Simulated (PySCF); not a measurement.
**C$_{4}$H$_{8}$F$_{2}$Si: density, localisation and related maps**

Input file:

```
{"job": {"kind": "uv", "xc": "CAM-B3LYP", "basis": "def2-SVPD", "ip": true, "dynamic": true}, "charge": 0, "multiplicity": 1}
F     -1.219107    -1.819325     0.677677
C     -0.646140    -0.568898     0.721691
C     -1.600417     0.501610     0.199965
Si    -0.454733     1.924668    -0.316535
C      1.155049     0.878978    -0.143493
F      1.727269     1.168413     1.093796
C      0.628017    -0.544610    -0.118032
H     -0.384202    -0.362041     1.774258
H     -2.382345     0.763334     0.926800
H     -2.101827     0.100955    -0.696958
H     -0.713196     2.388960    -1.712943
H     -0.448240     3.092928     0.609095
H      1.926615     1.020739    -0.916537
H      1.384490    -1.247741     0.264236
H      0.369676    -0.856289    -1.145936
```

Command:

```sh
OMP_NUM_THREADS=1 python probes_run.py task.json out
```

Geometry: PBE0-D3(BJ)/def2-SVP.

These are results of PySCF, CAM-B3LYP/def2-SVPD, SCF density, gas phase, not measurements.

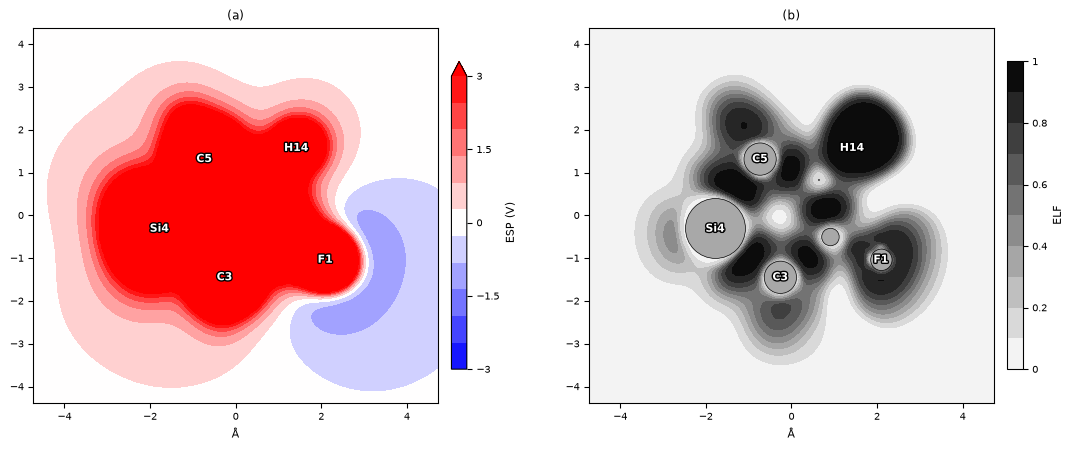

Figure 1. (a) electrostatic potential; (b) ELF on the plane of atoms C3, Si4 and C5. Grey discs cover the atomic cores in the ELF map.

Q: Read the bonding off the picture.

A: Atoms in the plane: F, C, Si and H. C–Si (1.90 Å): the ELF peaks at about 0.95 between the atoms; a covalent bond. The ELF also peaks beside F1, away from the bonds: lone-pair regions. In this plane, outside the dense part of the molecule, the potential is most negative (−1.2 V) near F1.

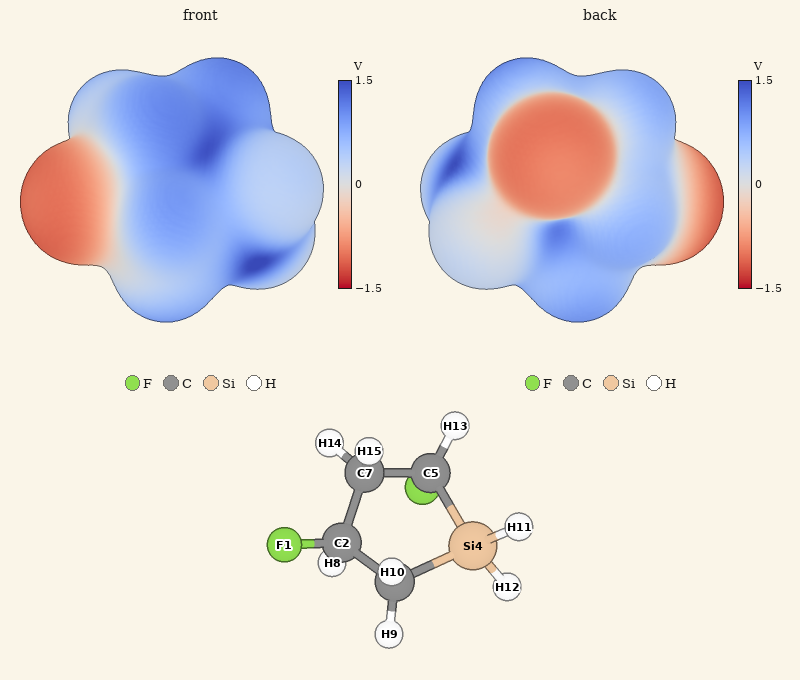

Figure 2. The electrostatic potential painted on the density surface at 0.002 e/bohr³, seen from the front and from behind; the colour scale runs from red (negative) to blue (positive). The bare structure is drawn below in the same view.

Q: Describe the electrostatic potential map.

A: The most negative region (about −1.1 V) lies over F1, the most positive (about +1.5 V) over Si4.

Q: How polar is the molecule by this calculation?

A: Its dipole moment is 1.90 D.

Time and hardware: the TDDFT CAM-B3LYP/def2-SVPD run behind this (15 atoms in its input) took 4.8 min (wall time) on one thread of Arm Neoverse V1, with a peak memory of 1 GiB. The host was shared, so the time is rough.
